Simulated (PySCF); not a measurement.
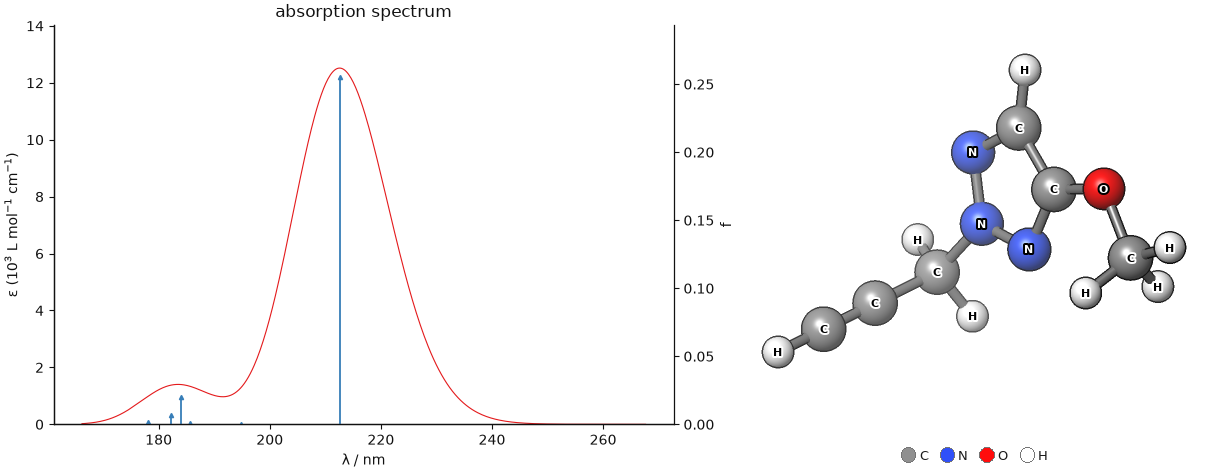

Computed absorption of C₆H₇N₃O, SMILES C#CCn1ncc(OC)n1. Vertical TDDFT excitations, CAM-B3LYP/def2-SVPD (IEF-PCM chloroform), PySCF 2.14.0, at a PBE0-D3(BJ)/def2-SVP geometry (no frequency check). The lowest 6 singlet states are shown; each is broadened by a Gaussian of 1/e half-width 0.33 eV. Sticks give oscillator strengths (right axis).

Question: Where is the lowest singlet, and is it bright?

Answer: S1 lies at 5.83 eV (213 nm) with f = 0.255, mainly HOMO → LUMO (94 %); it is bright.

Question: List the transitions behind the spectrum.

Answer:
| state | E (eV) | λ (nm) | f | main character |
| --- | --- | --- | --- | --- |
| S1 | 5.83 | 213 | 0.255 | HOMO → LUMO (94 %) |
| S2 | 6.36 | 195 | 0.000 | HOMO−1 → LUMO+2 (32 %) |
| S3 | 6.68 | 186 | 0.001 | HOMO−4 → LUMO (89 %) |
| S4 | 6.74 | 184 | 0.020 | HOMO → LUMO+1 (66 %) |
| S5 | 6.81 | 182 | 0.007 | HOMO−1 → LUMO+4 (30 %) |
| S6 | 6.96 | 178 | 0.002 | HOMO−2 → LUMO+4 (62 %) |

Known limits of this run: one conformer of a flexible molecule; core orbitals are frozen in the response.

Run time: the TDDFT CAM-B3LYP/def2-SVPD run behind this (17 atoms in its input) took 71 s (wall time) on one thread of Arm Neoverse V1, with a peak memory of 1.3 GiB. The host was shared, so the time is rough.
